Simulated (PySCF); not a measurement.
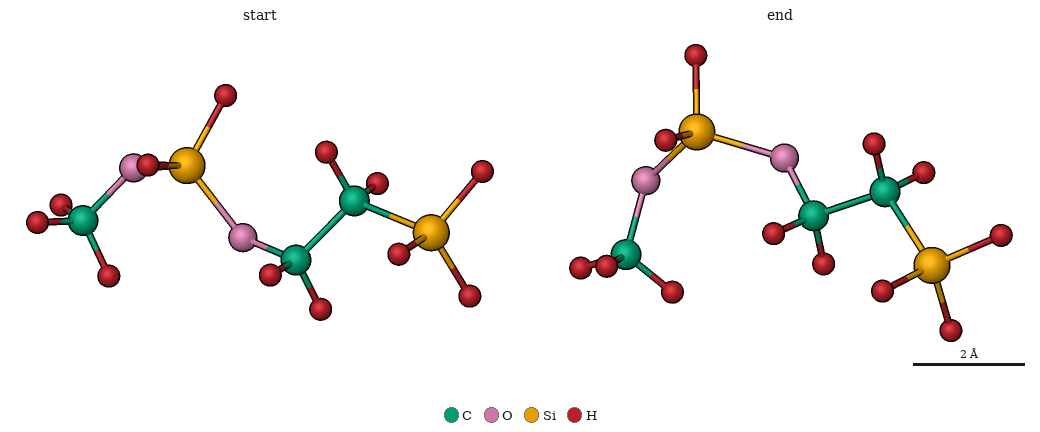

The structure of C3H12O2Si2 before (left) and after (right) a relaxation, at one scale.

Style: ball-and-stick. Shown at a tilt.

The start comes from GFN2-xTB. Its atoms were then displaced at random by about 0.01 Å.

Method: PBE0-D3(BJ)/def2-SVP geometry optimisation, gas phase in PySCF 2.14.0, density-fitted response routines. 

> What changed between the two?

The energy falls by 30.1 kJ/mol in 20 geometry steps. The largest move after the best rigid fit is that of an O atom, 1.51 Å. Largest moves by element: O 1.51 Å, H 1.42 Å, C 0.87 Å, Si 0.71 Å. Among the contacts that change: O–Si 1.598 → 1.656 Å, C–O 1.366 → 1.406 Å, C–H 1.067 → 1.107 Å, H–Si 1.458 → 1.494 Å. Among the angles between lasting bonds that change: O–Si–H 99.6° → 105.9°, O–Si–H 112.8° → 107.0°, O–Si–H 113.7° → 108.6°. Among other motions, groups turn about O–Si by about 90°, C–O by about 80°, C–O by about 20°. Cost: 4.5 min on 1 thread of Arm Neoverse V1, with other jobs on the host.
